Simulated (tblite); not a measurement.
**Run report: C₄H₅BrO₂, molecular dynamics**

System: C₄H₅BrO₂, SMILES C=C(Br)OC(C)=O.
Method: GFN2-xTB Langevin dynamics, gas phase (tblite 0.8.0).

It belongs to a series of runs on one base structure; here: H on C replaced by OCOCH3.

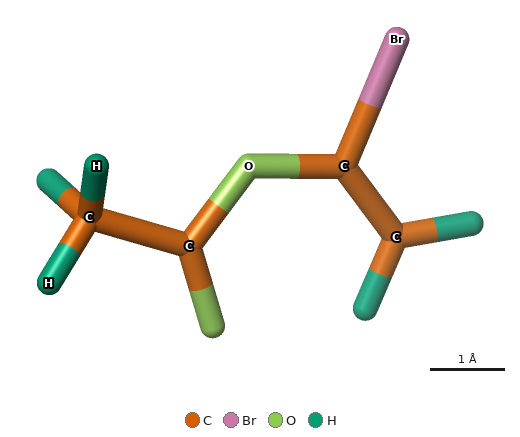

Fig. 1: The input geometry (stick view, seen at a tilt). Bond lengths as drawn: Br–C 1.91 Å, C–C 1.32 to 1.50 Å, C–H 1.07 to 1.09 Å and C–O 1.20 to 1.36 Å.

Input file
```
{"job": {"kind": "md", "xc": "GFN2-xTB", "basis": "xTB", "temperature": 300, "steps": 2000, "every": 50}, "charge": 0, "multiplicity": 1}
C      2.202162    -0.529011    -0.093400
C      1.449755     0.508917     0.214646
Br     2.201351     2.191291     0.704381
O      0.093734     0.640401     0.255247
C     -0.779054    -0.375536     0.037109
C     -2.182126     0.147762     0.133563
O     -0.461118    -1.503533    -0.204179
H      1.765639    -1.473839    -0.363904
H      3.273028    -0.446579    -0.075637
H     -2.868278    -0.678713     0.291035
H     -2.433947     0.643178    -0.802982
H     -2.259946     0.874978     0.936972
```

The first line tells a small driver script what to run in tblite; the rest is the geometry in Å.

Launched with:
```bash
OMP_NUM_THREADS=1 python <driver script> task.json out
```

Output
```
t/fs     T/K      E/eV
    0.0   261.5   -634.29077
   25.0   217.5   -634.04745
   50.0   276.8   -633.97558
   75.0   357.5   -634.08571
  100.0   309.7   -634.04144
  125.0   231.2   -634.09062
  150.0   239.4   -634.12133
  175.0   138.2   -633.95872
  200.0   286.0   -634.06085
  225.0   154.8   -633.87544
  250.0   361.4   -633.98249
  275.0   388.7   -633.95048
  300.0   409.0   -633.90006
  325.0   338.1   -633.76735
  350.0   448.0   -633.92021
  375.0   306.4   -633.82616
  400.0   306.1   -633.71187
  425.0   282.8   -633.72675
  450.0   334.5   -633.87629
  475.0   244.6   -633.78780
  500.0   248.9   -633.86408
  525.0   213.7   -633.78609
  550.0   248.8   -633.99730
  575.0   266.8   -634.06159
  600.0   205.6   -634.00180
  625.0   237.4   -633.97496
  650.0   297.6   -633.94452
  675.0   294.4   -633.91960
  700.0   369.4   -634.00539
  725.0   301.5   -633.89155
  750.0   275.8   -633.96811
  775.0   250.0   -633.92636
  800.0   258.6   -634.05217
  825.0   214.5   -633.87258
  850.0   262.2   -634.01421
  875.0   274.6   -633.88666
  900.0   297.2   -633.84297
  925.0   269.1   -633.78235
  950.0   285.7   -633.87581
  975.0   206.1   -633.81312
 1000.0   237.7   -633.91416
```

Trajectory as extended XYZ (Å, eV, eV/Å), 9 of the 41 frames kept, from step=0 to step=40
```
12
Properties=species:S:1:pos:R:3:forces:R:3 step=0 time_fs=0.0 energy=-634.29077 temperature=261.5
C     2.2022   -0.5290   -0.0934    0.0007   0.0006  -0.0010
C     1.4498    0.5089    0.2146    0.0006  -0.0010   0.0003
Br    2.2014    2.1913    0.7044    0.0011   0.0023  -0.0035
O     0.0937    0.6404    0.2552   -0.0027   0.0065   0.0045
C    -0.7791   -0.3755    0.0371   -0.0037   0.0031  -0.0004
C    -2.1821    0.1478    0.1336    0.0000  -0.0037  -0.0017
O    -0.4611   -1.5035   -0.2042    0.0011  -0.0096  -0.0018
H     1.7656   -1.4738   -0.3639    0.0015   0.0026  -0.0025
H     3.2730   -0.4466   -0.0756    0.0009  -0.0047   0.0037
H    -2.8683   -0.6787    0.2910    0.0018   0.0000   0.0039
H    -2.4339    0.6432   -0.8030    0.0019   0.0067   0.0020
H    -2.2599    0.8750    0.9370   -0.0031  -0.0029  -0.0036
12
Properties=species:S:1:pos:R:3:forces:R:3 step=5 time_fs=125.0 energy=-634.09062 temperature=231.2
C     1.8897   -0.4818    0.1623   -0.2327  -2.3743  -1.2036
C     1.2488    0.6161    0.3546   -0.7004   1.6209   0.1595
Br    2.0903    2.2792    0.7242    0.1615   0.1324   0.2584
O    -0.0700    0.8644    0.2217   -0.8789  -0.2321  -0.1608
C    -0.9877   -0.1461    0.1214   -0.3562   0.2388  -0.2178
C    -2.3530    0.4576   -0.1572   -0.2474  -0.1758   0.3615
O    -0.7329   -1.3085    0.2543   -0.2043   0.2528  -0.0436
H     1.3826   -1.3643   -0.2731    0.3534   0.5864   0.7013
H     2.9230   -0.5456    0.2549    1.3485  -0.0443   0.1941
H    -2.7734    0.7281    0.8471    0.1649  -0.2018  -0.9561
H    -3.0216   -0.2705   -0.6736    0.5932   0.5041   0.5825
H    -2.2587    1.3648   -0.7688   -0.0017  -0.3072   0.3245
12
Properties=species:S:1:pos:R:3:forces:R:3 step=10 time_fs=250.0 energy=-633.98249 temperature=361.4
C     1.8590   -0.5650    0.4303   -0.8288  -1.3417  -0.1851
C     1.2342    0.5814    0.3750   -0.0367   0.4422   0.6936
Br    2.1208    2.0584    1.0755    0.5584   1.2828   0.1512
O    -0.0326    0.9420    0.0977   -0.8006  -0.1844  -0.1264
C    -1.1242    0.0885    0.2210    1.2620   0.6956  -0.8150
C    -2.3381    0.8454   -0.1822   -0.1539  -1.0141  -0.2264
O    -0.9789   -1.0602    0.4725   -0.3557  -0.6730   0.4318
H     1.2360   -1.4375    0.2407    0.7078  -0.0708  -0.1745
H     2.8764   -0.6255    0.7574    0.0015  -0.1868  -0.0896
H    -2.7421    1.3517    0.6686   -0.1372   0.6187   0.2089
H    -3.0695    0.1446   -0.5485   -0.4372  -0.4682   0.1602
H    -2.1011    1.4431   -1.0367    0.2205   0.8996  -0.0286
12
Properties=species:S:1:pos:R:3:forces:R:3 step=15 time_fs=375.0 energy=-633.82616 temperature=306.4
C     1.5796   -0.8310    0.4128   -0.3864   0.4900  -0.0593
C     0.9926    0.3544    0.6600    2.4269  -1.0414   0.1287
Br    2.1000    1.7487    1.4699   -0.4560  -0.3126  -0.1013
O    -0.1960    0.8684    0.3375    0.0314   0.4751  -0.0820
C    -1.2003    0.0436    0.0243    0.1100  -1.3149   0.9083
C    -2.3599    0.7180   -0.5294   -0.7025  -0.3760  -1.6566
O    -1.1271   -1.1536    0.1546   -0.0866   0.2412  -0.0242
H     1.0738   -1.6313   -0.1326    0.0270   0.4515   0.3766
H     2.6043   -1.0819    0.7126   -0.6869   0.5129  -0.0603
H    -3.2486    0.8862   -0.0022   -0.9248  -0.2500   1.7196
H    -2.6699    0.0077   -1.2940   -0.2017   0.0975  -0.5078
H    -2.1905    1.6697   -0.9507    0.8496   1.0266  -0.6417
12
Properties=species:S:1:pos:R:3:forces:R:3 step=20 time_fs=500.0 energy=-633.86408 temperature=248.9
C     1.7143   -1.2733    0.9919   -0.2234  -0.4865  -0.2995
C     1.2391   -0.0552    0.9655   -1.5157   0.6402  -1.2956
Br    2.0341    1.5203    1.6441    0.2248  -0.1739   0.1603
O     0.0811    0.4155    0.3174   -0.0319   0.0549   0.5273
C    -1.0717   -0.2250   -0.1322    0.9773   0.2093   0.4001
C    -2.1603    0.8276   -0.1540    0.6573   0.8074   1.5701
O    -1.0910   -1.4016   -0.3350   -0.4638   0.3422  -0.1011
H     1.1925   -2.0994    0.5387   -0.2290   0.1361  -0.0720
H     2.6459   -1.5318    1.4149    0.6020   0.0703   0.5183
H    -2.4802    0.9045    0.9122    0.1503  -0.2015  -0.4358
H    -3.0515    0.7010   -0.7055   -0.5217  -0.8439  -0.8315
H    -1.8017    1.8475   -0.3648    0.3739  -0.5544  -0.1406
12
Properties=species:S:1:pos:R:3:forces:R:3 step=25 time_fs=625.0 energy=-633.97496 temperature=237.4
C     1.5229   -1.1591    0.8770   -0.4438   0.7212   0.2235
C     1.0009    0.0548    0.9269   -0.7750   0.1394  -0.4291
Br    2.1098    1.4258    1.6274   -0.3145   0.3995  -0.0944
O    -0.2435    0.5552    0.4984    1.0564  -0.1298   0.1342
C    -1.1455   -0.2359   -0.1220   -1.5871   2.2164   0.2026
C    -2.4254    0.4843   -0.6137    0.5716   0.3081   0.6014
O    -1.0801   -1.4021   -0.1996    0.7224  -2.6181  -0.2323
H     1.0023   -2.0301    0.6010   -0.4846  -0.5772  -0.4364
H     2.5113   -1.2551    1.2392    0.6526  -0.2717   0.1987
H    -2.8141    1.1640    0.1630    0.2077  -0.3679  -0.1810
H    -3.1638   -0.3265   -0.7984    0.5817   0.8116  -0.1953
H    -2.2042    1.1336   -1.4779   -0.1874  -0.6315   0.2080
12
Properties=species:S:1:pos:R:3:forces:R:3 step=30 time_fs=750.0 energy=-633.96811 temperature=275.8
C     1.6154   -1.1092    0.6715    0.8343  -1.1204  -0.3338
C     1.0608    0.0773    0.6406   -1.1108  -0.0074   0.4477
Br    2.0497    1.5506    1.3729   -0.3400   0.0812  -0.2932
O    -0.2692    0.4162    0.4364    1.3541   1.3081   0.5698
C    -1.2467   -0.1019   -0.3381    1.7381  -1.9359   0.2444
C    -2.3957    0.7774   -0.3073   -0.6435   1.4335  -0.9519
O    -1.1169   -1.1768   -0.8570   -0.2634   0.1541  -0.3253
H     1.1252   -2.0169    0.3378   -0.1523   0.3381   0.0174
H     2.6701   -1.2488    0.9379   -0.6215   0.2622  -0.1193
H    -2.2117    1.5984    0.4058   -0.3401  -0.3259  -0.4698
H    -3.2682    0.2020   -0.0831   -0.5820  -0.1993   0.3477
H    -2.5527    1.1511   -1.3530    0.1270   0.0118   0.8664
12
Properties=species:S:1:pos:R:3:forces:R:3 step=35 time_fs=875.0 energy=-633.88666 temperature=274.6
C     1.5606   -1.1728    0.5433   -0.4472   0.8367  -0.3561
C     1.0467    0.0703    0.6924   -1.3909  -2.2749  -0.4102
Br    2.1325    1.4612    1.2102    0.2435   0.7933   0.2719
O    -0.3116    0.4864    0.6201    0.5960   0.0290  -0.1631
C    -1.3508   -0.0919   -0.0962    1.0532   1.2216   0.1072
C    -2.6357    0.7343   -0.0260    1.6988  -0.1985   0.0066
O    -1.2109   -1.1064   -0.6902   -0.0403  -0.8243  -0.4196
H     0.9837   -2.0205    0.1317    0.3791   0.7728   0.5506
H     2.6400   -1.3069    0.7198   -0.8556   0.0301  -0.2132
H    -2.4450    1.7983    0.1878   -0.1070  -0.5564  -0.3679
H    -3.0259    0.2741    0.8513   -1.1303  -0.0756   0.6012
H    -3.2074    0.5208   -0.9300    0.0007   0.2461   0.3925
12
Properties=species:S:1:pos:R:3:forces:R:3 step=40 time_fs=1000.0 energy=-633.91416 temperature=237.7
C     1.5232   -1.3191    0.7863    0.4260   2.1525   0.5712
C     1.0941   -0.0490    0.8980    0.6866  -0.4478  -0.6717
Br    2.2565    1.4905    0.9513    0.1780  -0.4259   0.2119
O    -0.1345    0.5187    0.7882   -0.7893  -0.9342   0.3837
C    -1.1520   -0.2693    0.3555   -0.7345   0.4204  -0.7772
C    -2.5140    0.4163    0.3835    1.3481  -0.2322   0.8221
O    -0.9915   -1.3212   -0.1952    0.0979  -0.3333   0.3373
H     0.8539   -2.1475    0.6381    0.3248   0.0374   0.1265
H     2.6074   -1.3682    0.9342   -0.6263  -0.6762  -0.2425
H    -2.3512    1.4572    0.5806   -0.0692   0.6324  -0.2827
H    -3.1150    0.0593    1.2194   -0.0849  -0.3531  -0.3812
H    -2.8877    0.1853   -0.5949   -0.7571   0.1599  -0.0974
```

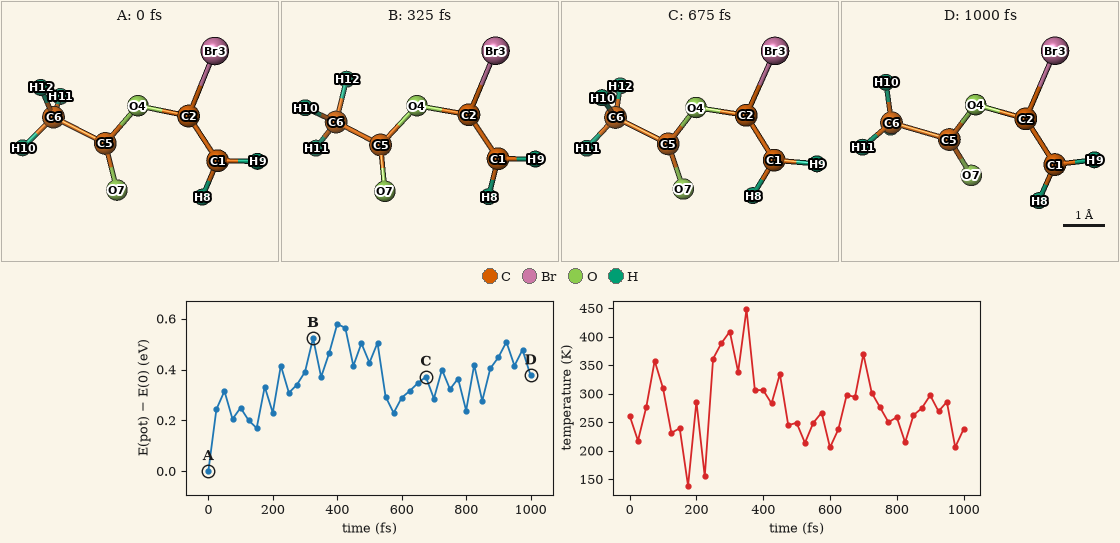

Fig. 2: Frames of the molecular dynamics (ball-and-stick, seen at a tilt) above the curves, on which the letters mark them. The trajectory kept here has 41 frames over 1000 fs. The temperature starts at 262 K, ranges from 138 to 448 K and averages 263 K over the second half. The potential energy ends 0.377 eV above its first value. After an unweighted best fit of the last frame on the first, the root-mean-square displacement is 1.03 Å, and H11 has moved furthest (2.12 Å).

Summary

```tsv
quantity	value
outcome	finished
mean temperature over the second half	263 K
trajectory	41 frames kept, 1000 fs
hardware	1 CPU thread, shared host
wall time	34 s
peak memory	0.18 GiB
```

Hardware: one thread of AMD EPYC. The machine was shared with other jobs.
